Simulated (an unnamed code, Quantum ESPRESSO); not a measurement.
# Evanescent states of Ge, diamond type, lattice constant set to 5.472 Å, part 2 of 4

Aim: how fast states decay in the gap of Ge, diamond type, lattice constant set to 5.472 Å.

Quantum ESPRESSO 7.5; plane-wave DFT, PBE, GBRV ultrasoft pseudopotentials; cross-check by the unnamed code with PAW datasets.

So far. Step 2 (Self-consistent run): The run needed 8 iterations to bring the estimated error under 1e-09 Ry.

**3. Complex band structure**

Level of this step: complex band structure by pwcond; plane-wave DFT, PBE, GBRV ultrasoft pseudopotentials (Quantum ESPRESSO).

ikind = 0 solves one period of the crystal for all kz, real and complex, at each energy and k across. ewind and epsproj trim the two-dimensional plane-wave basis; nz1 sets the subslabs.

Contents of cbs.in:

```
&inputcond
  outdir = './out'
  prefixl = 'scf'
  band_file = 'cbs'
  ikind = 0
  ewind = 4.0
  epsproj = 1e-05
  nz1 = 7
  energy0 = 4.48
  denergy = -0.16
/
4
  0.00000000 0.00000000 1.00000000
  0.50000000 0.00000000 1.00000000
  0.50000000 0.50000000 1.00000000
  0.25000000 0.00000000 1.00000000
41
```

Launch:

```
$ OMP_NUM_THREADS=1 mpirun -n 2 pwcond.x -in cbs.in > cbs.out
```

Output:

```text
[banner, memory and clock lines left out]
Program PWCOND v.7.5 starts

          URL

     ./out/scf.save/

     IMPORTANT: XC functional enforced from input :
     Exchange-correlation= PBE
                           (   1   4   3   4   0   0   0)
     Any further DFT definition will be discarded
     Please, verify this is what you really want

     Check: negative core charge=   -0.000002
     Reading collected, re-writing distributed wavefunctions

===== INPUT FILE containing the left lead =====

     GEOMETRY:

     lattice parameter (alat)  =       7.3119  a.u.
     the volume                =     552.8469 (a.u.)^3
     the cross section         =      53.4638 (a.u.)^2
     l of the unit cell        =       1.4142 (alat)
     number of atoms/cell      =            4
     number of atomic types    =            1

     crystal axes: (cart. coord. in units of alat)
               a(1) = (  1.0000  0.0000  0.0000 )
               a(2) = (  0.0000  1.0000  0.0000 )
               a(3) = (  0.0000  0.0000  1.4142 )

   Cartesian axes

     site n.     atom                  positions (alat units)
          1        Ge     tau(  1)=(  0.0000  0.0000  1.4142  )
          2        Ge     tau(  2)=(  0.5000  0.0000  0.3536  )
          3        Ge     tau(  3)=(  0.5000  0.5000  0.7071  )
          4        Ge     tau(  4)=(  0.0000  0.5000  1.0607  )

     nr1s                      =           30
     nr2s                      =           30
     nr3s                      =           45
     nr1sx                     =           30
     nr2sx                     =           30
     nr3sx                     =           45
     nr1                       =           36
     nr2                       =           36
     nr3                       =           48
     nr1x                      =           36
     nr2x                      =           36
     nr3x                      =           48

 _______________________________
  Radii of nonlocal spheres:

     type       ibeta     ang. mom.          radius (alat units)
       Ge         1         0                    0.2764
       Ge         2         0                    0.2764
       Ge         3         1                    0.2764
       Ge         4         1                    0.2764
       Ge         5         2                    0.2764
       Ge         6         2                    0.2764
----- General information -----

----- Complex band structure calculation -----

     nrx                       =           30
     nry                       =           30
     nz1                       =            7

     energy0               =         4.5E+00
     denergy               =        -1.6E-01
     nenergy               =         41
     ecut2d                =         4.0E+01
     ewind                 =         4.0E+00
     epsproj               =         1.0E-05

     number of k_|| points=    4
                       cryst. coord.
        k(    1) = (   0.0000000   0.0000000), wk =   0.2500000
        k(    2) = (   0.5000000   0.0000000), wk =   0.2500000
        k(    3) = (   0.5000000   0.5000000), wk =   0.2500000
        k(    4) = (   0.2500000   0.0000000), wk =   0.2500000
----- Information about left lead -----

     nocros                   =           18
     noins                    =           54
     norb                     =           90
     norbf                    =           90
     nrz                      =           45

      iorb      type   ibeta   ang. mom.   m       position (alat)
        1        1       1        0        1   taunew(   1)=(  0.0000  0.0000  0.0000)
        2        1       2        0        1   taunew(   2)=(  0.0000  0.0000  0.0000)
        3        1       3        1        1   taunew(   3)=(  0.0000  0.0000  0.0000)
        4        1       3        1        2   taunew(   4)=(  0.0000  0.0000  0.0000)
        5        1       3        1        3   taunew(   5)=(  0.0000  0.0000  0.0000)
        6        1       4        1        1   taunew(   6)=(  0.0000  0.0000  0.0000)
        7        1       4        1        2   taunew(   7)=(  0.0000  0.0000  0.0000)
        8        1       4        1        3   taunew(   8)=(  0.0000  0.0000  0.0000)
        9        1       5        2        1   taunew(   9)=(  0.0000  0.0000  0.0000)
       10        1       5        2        2   taunew(  10)=(  0.0000  0.0000  0.0000)
       11        1       5        2        3   taunew(  11)=(  0.0000  0.0000  0.0000)
       12        1       5        2        4   taunew(  12)=(  0.0000  0.0000  0.0000)
       13        1       5        2        5   taunew(  13)=(  0.0000  0.0000  0.0000)
       14        1       6        2        1   taunew(  14)=(  0.0000  0.0000  0.0000)
       15        1       6        2        2   taunew(  15)=(  0.0000  0.0000  0.0000)
       16        1       6        2        3   taunew(  16)=(  0.0000  0.0000  0.0000)
       17        1       6        2        4   taunew(  17)=(  0.0000  0.0000  0.0000)
       18        1       6        2        5   taunew(  18)=(  0.0000  0.0000  0.0000)
       19        1       1        0        1   taunew(  19)=(  0.5000  0.0000  0.3536)
       20        1       2        0        1   taunew(  20)=(  0.5000  0.0000  0.3536)
       21        1       3        1        1   taunew(  21)=(  0.5000  0.0000  0.3536)
       22        1       3        1        2   taunew(  22)=(  0.5000  0.0000  0.3536)
       23        1       3        1        3   taunew(  23)=(  0.5000  0.0000  0.3536)
       24        1       4        1        1   taunew(  24)=(  0.5000  0.0000  0.3536)
       25        1       4        1        2   taunew(  25)=(  0.5000  0.0000  0.3536)
       26        1       4        1        3   taunew(  26)=(  0.5000  0.0000  0.3536)
       27        1       5        2        1   taunew(  27)=(  0.5000  0.0000  0.3536)
       28        1       5        2        2   taunew(  28)=(  0.5000  0.0000  0.3536)
       29        1       5        2        3   taunew(  29)=(  0.5000  0.0000  0.3536)
       30        1       5        2        4   taunew(  30)=(  0.5000  0.0000  0.3536)
       31        1       5        2        5   taunew(  31)=(  0.5000  0.0000  0.3536)
       32        1       6        2        1   taunew(  32)=(  0.5000  0.0000  0.3536)
       33        1       6        2        2   taunew(  33)=(  0.5000  0.0000  0.3536)
       34        1       6        2        3   taunew(  34)=(  0.5000  0.0000  0.3536)
       35        1       6        2        4   taunew(  35)=(  0.5000  0.0000  0.3536)
       36        1       6        2        5   taunew(  36)=(  0.5000  0.0000  0.3536)
       37        1       1        0        1   taunew(  37)=(  0.5000  0.5000  0.7071)
       38        1       2        0        1   taunew(  38)=(  0.5000  0.5000  0.7071)
       39        1       3        1        1   taunew(  39)=(  0.5000  0.5000  0.7071)
       40        1       3        1        2   taunew(  40)=(  0.5000  0.5000  0.7071)
       41        1       3        1        3   taunew(  41)=(  0.5000  0.5000  0.7071)
       42        1       4        1        1   taunew(  42)=(  0.5000  0.5000  0.7071)
       43        1       4        1        2   taunew(  43)=(  0.5000  0.5000  0.7071)
       44        1       4        1        3   taunew(  44)=(  0.5000  0.5000  0.7071)
       45        1       5        2        1   taunew(  45)=(  0.5000  0.5000  0.7071)
       46        1       5        2        2   taunew(  46)=(  0.5000  0.5000  0.7071)
       47        1       5        2        3   taunew(  47)=(  0.5000  0.5000  0.7071)
       48        1       5        2        4   taunew(  48)=(  0.5000  0.5000  0.7071)
       49        1       5        2        5   taunew(  49)=(  0.5000  0.5000  0.7071)
       50        1       6        2        1   taunew(  50)=(  0.5000  0.5000  0.7071)
       51        1       6        2        2   taunew(  51)=(  0.5000  0.5000  0.7071)
       52        1       6        2        3   taunew(  52)=(  0.5000  0.5000  0.7071)
       53        1       6        2        4   taunew(  53)=(  0.5000  0.5000  0.7071)
       54        1       6        2        5   taunew(  54)=(  0.5000  0.5000  0.7071)
       55        1       1        0        1   taunew(  55)=(  0.0000  0.5000  1.0607)
       56        1       2        0        1   taunew(  56)=(  0.0000  0.5000  1.0607)
       57        1       3        1        1   taunew(  57)=(  0.0000  0.5000  1.0607)
       58        1       3        1        2   taunew(  58)=(  0.0000  0.5000  1.0607)
       59        1       3        1        3   taunew(  59)=(  0.0000  0.5000  1.0607)
       60        1       4        1        1   taunew(  60)=(  0.0000  0.5000  1.0607)
       61        1       4        1        2   taunew(  61)=(  0.0000  0.5000  1.0607)
       62        1       4        1        3   taunew(  62)=(  0.0000  0.5000  1.0607)
       63        1       5        2        1   taunew(  63)=(  0.0000  0.5000  1.0607)
       64        1       5        2        2   taunew(  64)=(  0.0000  0.5000  1.0607)
       65        1       5        2        3   taunew(  65)=(  0.0000  0.5000  1.0607)
       66        1       5        2        4   taunew(  66)=(  0.0000  0.5000  1.0607)
       67        1       5        2        5   taunew(  67)=(  0.0000  0.5000  1.0607)
       68        1       6        2        1   taunew(  68)=(  0.0000  0.5000  1.0607)
       69        1       6        2        2   taunew(  69)=(  0.0000  0.5000  1.0607)
       70        1       6        2        3   taunew(  70)=(  0.0000  0.5000  1.0607)
       71        1       6        2        4   taunew(  71)=(  0.0000  0.5000  1.0607)
       72        1       6        2        5   taunew(  72)=(  0.0000  0.5000  1.0607)
       73        1       1        0        1   taunew(  73)=(  0.0000  0.0000  1.4142)
       74        1       2        0        1   taunew(  74)=(  0.0000  0.0000  1.4142)
       75        1       3        1        1   taunew(  75)=(  0.0000  0.0000  1.4142)
       76        1       3        1        2   taunew(  76)=(  0.0000  0.0000  1.4142)
       77        1       3        1        3   taunew(  77)=(  0.0000  0.0000  1.4142)
       78        1       4        1        1   taunew(  78)=(  0.0000  0.0000  1.4142)
       79        1       4        1        2   taunew(  79)=(  0.0000  0.0000  1.4142)
       80        1       4        1        3   taunew(  80)=(  0.0000  0.0000  1.4142)
       81        1       5        2        1   taunew(  81)=(  0.0000  0.0000  1.4142)
       82        1       5        2        2   taunew(  82)=(  0.0000  0.0000  1.4142)
       83        1       5        2        3   taunew(  83)=(  0.0000  0.0000  1.4142)
       84        1       5        2        4   taunew(  84)=(  0.0000  0.0000  1.4142)
       85        1       5        2        5   taunew(  85)=(  0.0000  0.0000  1.4142)
       86        1       6        2        1   taunew(  86)=(  0.0000  0.0000  1.4142)
       87        1       6        2        2   taunew(  87)=(  0.0000  0.0000  1.4142)
       88        1       6        2        3   taunew(  88)=(  0.0000  0.0000  1.4142)
       89        1       6        2        4   taunew(  89)=(  0.0000  0.0000  1.4142)
       90        1       6        2        5   taunew(  90)=(  0.0000  0.0000  1.4142)
 ngper, shell number =          177          27
 ngper, n2d =          177         119
---  E-Ef =    4.4800000  k =    0.0000000   0.0000000
---  ie =          1  ik =          1
 Nchannels of the left tip =            2
 Right moving states:
   k1(2pi/a)   k2(2pi/a)   E-Ef (eV)
   0.3128326   0.0000000   4.4800000
   0.3128326   0.0000000   4.4800000
 Left moving states:
   k1(2pi/a)   k2(2pi/a)   E-Ef (eV)
  -0.3128326   0.0000000   4.4800000
  -0.3128326   0.0000000   4.4800000

---  E-Ef =    4.3200000  k =    0.0000000   0.0000000
---  ie =          2  ik =          1
 Nchannels of the left tip =            2
 Right moving states:
   k1(2pi/a)   k2(2pi/a)   E-Ef (eV)
   0.2947847   0.0000000   4.3200000
   0.2947847   0.0000000   4.3200000
 Left moving states:
   k1(2pi/a)   k2(2pi/a)   E-Ef (eV)
  -0.2947847   0.0000000   4.3200000
  -0.2947847   0.0000000   4.3200000
[... further energies and points left out ...]
---  E-Ef =   -1.7600000  k =    0.2500000   0.0000000
---  ie =         40  ik =          4
 Nchannels of the left tip =            3
 Right moving states:
   k1(2pi/a)   k2(2pi/a)   E-Ef (eV)
   0.0795096   0.0000000  -1.7600000
  -0.4199448  -0.0000000  -1.7600000
  -0.4428603   0.0000000  -1.7600000
 Left moving states:
   k1(2pi/a)   k2(2pi/a)   E-Ef (eV)
  -0.0795096   0.0000000  -1.7600000
   0.4199448  -0.0000000  -1.7600000
   0.4428603   0.0000000  -1.7600000

---  E-Ef =   -1.9200000  k =    0.2500000   0.0000000
---  ie =         41  ik =          4
 Nchannels of the left tip =            3
 Right moving states:
   k1(2pi/a)   k2(2pi/a)   E-Ef (eV)
   0.0397016   0.0000000  -1.9200000
  -0.4410281  -0.0000000  -1.9200000
  -0.4851257   0.0000000  -1.9200000
 Left moving states:
   k1(2pi/a)   k2(2pi/a)   E-Ef (eV)
  -0.0397016   0.0000000  -1.9200000
   0.4410281   0.0000000  -1.9200000
   0.4851257   0.0000000  -1.9200000

Note: The following floating-point exceptions are signalling: IEEE_UNDERFLOW_FLAG IEEE_DENORMAL
Note: The following floating-point exceptions are signalling: IEEE_UNDERFLOW_FLAG IEEE_DENORMAL
```

Read from the output:

```
peak of the smallest κ at the zone centre : 0.05 Å⁻¹
peak of the smallest κ at (1/2, 0)        : 0.126 Å⁻¹
peak of the smallest κ at (1/4, 0)        : 0.125 Å⁻¹
```

K across = (0, 0) in the cell's reciprocal vectors; values within 0.0025 1/Å of each other count once, columns are sorted by size at each energy, a dash where no further value was kept. Table of Im kz of the slowest decaying states by energy, zero at the highest filled level of the SCF mesh:

```tsv
energy (eV)	decay 1 (Å⁻¹)	decay 2 (Å⁻¹)	decay 3 (Å⁻¹)
-1.92	0.747	1.56	1.91
-1.60	0.693	1.54	1.88
-1.12	0.605	1.51	1.83
-0.80	0.538	1.49	1.80
-0.48	0.462	1.46	1.77
0.00	0.003	0.314	1.43
0.32	0.05	0.119	0.147
0.64	0.051	0.154	1.38
1.12	0.173	1.34	1.62
1.44	0.171	1.32	1.59
1.92	0.148	1.28	1.54
2.24	0.114	1.25	1.50
2.56	0.031	1.23	1.47
3.04	0.179	1.18	1.42
3.36	0.217	1.16	1.38
3.68	0.099	0.239	1.13
4.16	0.147	0.254	1.08
4.48	0.163	0.255	1.05
```

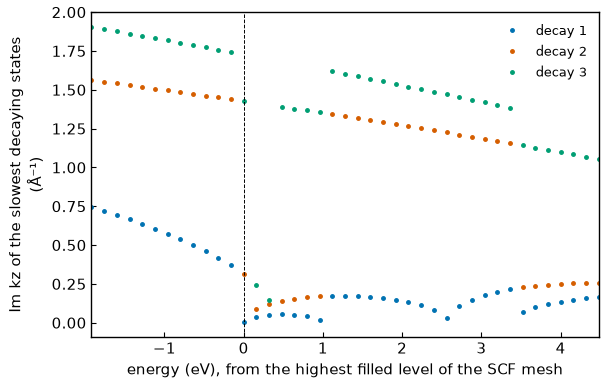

Im kz of the slowest decaying states, plotted against energy.

K across = (0, 0) in the cell's reciprocal vectors. Table of Re kz of states that move upwards by energy, zero at the highest filled level of the SCF mesh:

```tsv
energy (eV)	channel 1 (Å⁻¹)	channel 2 (Å⁻¹)	channel 3 (Å⁻¹)	channel 4 (Å⁻¹)
-1.440	-0.377	-0.377	-0.204	-
-0.960	-0.278	-0.278	-0.149	-
-0.480	-0.177	-0.177	-0.0913	-
0.000	-0.00105	-	-	-
0.480	-0.0843	0.346	-	-
0.960	-0.557	0.144	-	-
1.440	-0.406	0.0905	0.275	-
1.920	-0.275	0.151	0.378	-
2.560	-0.0434	0.233	0.500	-
3.040	-0.555	0.150	0.150	0.307
3.520	0.228	0.228	-	-
4.000	0.296	0.296	-	-
```

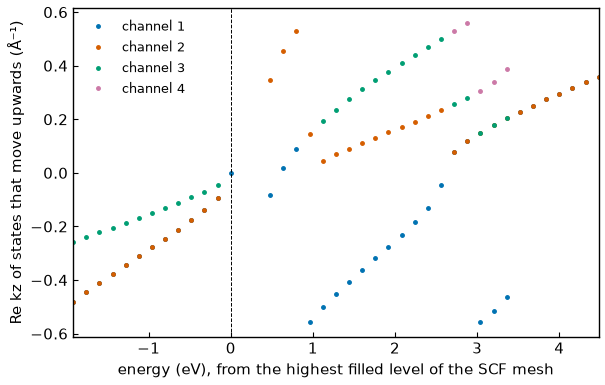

Re kz of states that move upwards, plotted against energy.

K across = (1/2, 0) in the cell's reciprocal vectors; values within 0.0025 1/Å of each other count once, columns are sorted by size at each energy, a dash where no further value was kept. The Im kz of the slowest decaying states by energy, zero at the highest filled level of the SCF mesh:

```tsv
energy (eV)	decay 1 (Å⁻¹)	decay 2 (Å⁻¹)	decay 3 (Å⁻¹)
-1.92	0.439	1.05	1.93
-1.60	1.01	1.90	-
-1.12	0.103	0.471	0.949
-0.80	0.121	0.531	0.907
-0.48	0.126	0.559	0.864
0.00	0.109	0.573	0.796
0.32	0.073	0.571	0.747
0.64	0.563	0.695	1.72
1.12	0.54	0.608	1.68
1.44	0.518	0.541	1.66
1.92	0.406	0.477	1.61
2.24	0.211	0.442	1.58
2.56	0.238	0.401	1.56
3.04	0.22	0.32	1.51
3.36	0.182	0.245	1.48
3.68	0.08	0.121	1.45
4.16	0.222	1.40	2.21
4.48	0.253	1.37	2.19
```

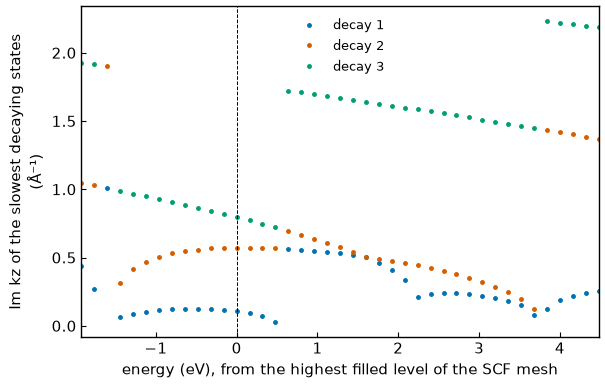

Im kz of the slowest decaying states, plotted against energy.

K across = (1/2, 1/2) in the cell's reciprocal vectors; values within 0.0025 1/Å of each other count once, columns are sorted by size at each energy, a dash where no further value was kept. Im kz of the slowest decaying states against energy, zero at the highest filled level of the SCF mesh:

```tsv
energy (eV)	decay 1 (Å⁻¹)	decay 2 (Å⁻¹)	decay 3 (Å⁻¹)
-1.440	0.26	1.91	-
-0.960	0.245	1.88	-
-0.480	0.216	1.84	-
0.000	0.169	1.81	2.29
0.480	0.08	1.78	2.23
0.960	1.75	2.17	-
1.440	1.72	2.12	-
1.920	1.68	2.07	-
2.560	1.64	2.00	-
3.040	1.60	1.95	-
3.520	1.56	1.90	-
4.000	1.52	1.85	-
```

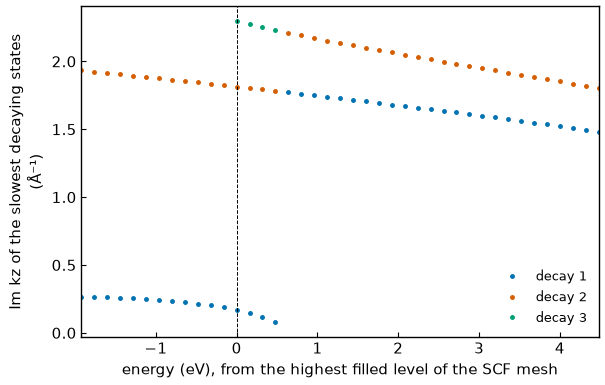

Im kz of the slowest decaying states against energy.

K across = (1/4, 0) in the cell's reciprocal vectors; values within 0.0025 1/Å of each other count once, columns are sorted by size at each energy, a dash where no further value was kept. Table of Im kz of the slowest decaying states by energy, zero at the highest filled level of the SCF mesh:

```tsv
energy (eV)	decay 1 (Å⁻¹)	decay 2 (Å⁻¹)	decay 3 (Å⁻¹)
-1.92	0.842	1.26	1.28
-1.44	0.77	1.21	1.23
-0.96	0.032	0.694	1.16
-0.48	0.109	0.608	1.11
0.00	0.125	0.206	0.508
0.48	0.111	0.276	0.382
0.96	0.041	0.171	0.309
1.60	0.318	0.829	0.862
2.08	0.097	0.3	0.749
2.56	0.082	0.135	0.252
3.04	0.087	0.113	0.138
3.52	0.438	0.617	0.749
4.00	0.111	0.265	0.567
4.48	0.191	0.521	0.578
```

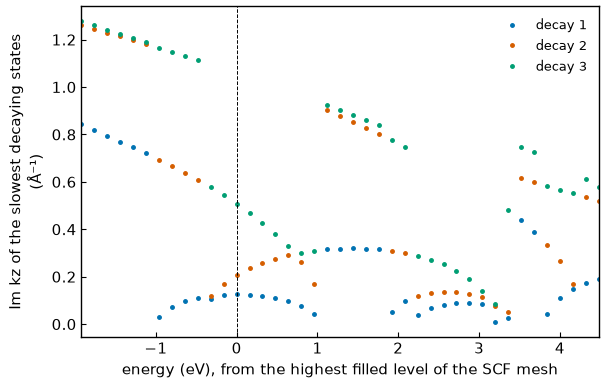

Im kz of the slowest decaying states against energy.

(Continued in part 3 of 4.)

[Logs are printed without paths, hosts, clocks, repeated set-up lines and the standing remarks that a program may print on its own settings, such as how far it seeks lower states.]

[Hosts, paths, dates, database ids (printed as entryN), source tags and the programs' standing remarks are cut or masked in the printed files.]

[Maps of the electrostatic potential energy from the unnamed code leave out the sawtooth potential of an applied field or a dipole correction, so their vacuum need not be flat; planar profiles and work functions include it.]
